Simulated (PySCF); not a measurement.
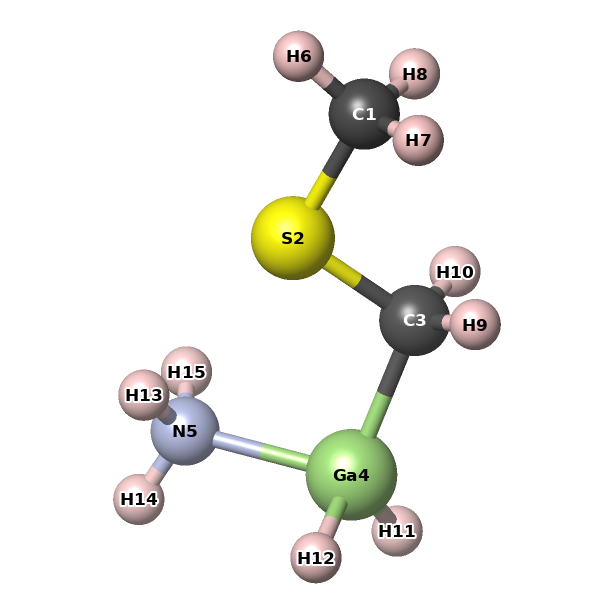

The geometry was computed by an optimisation with GFN2-xTB. No frequency run is at hand to confirm it as a minimum. Properties computed with B3LYP/pcJ-1 (pcSseg-1 on Ga) indirect spin-spin coupling, non-relativistic, gas phase (PySCF 2.14.0). Isotopes: 13C, 1H, 15N, 33S.

Give the spin–spin coupling constants of these pairs, with the number of bonds between them: N5/H15, N5/H13, N5/H14, N5/H12, N5/H11, S2/N5, N5/H9.

```tsv
pair	bonds apart	J (Hz)
N5, H15	1	−70.7
N5, H13	1	−70.7
N5, H14	1	−72.3
N5, H12	2	−7.1
N5, H11	2	−6.2
S2, N5	3	−4.3
N5, H9	3	−1.2
```

The geometry is semi-empirical. Around Ga such bond lengths and angles can be off by a tenth of an ångström or more and by several degrees, and values that hang on the shape move with them.

Cost: the PySCF run behind this (15 atoms in its input) took 84 s (wall time) on one thread of Arm Neoverse V1, with a peak memory of 1 GiB. The host was shared with other jobs, which can slow a run.
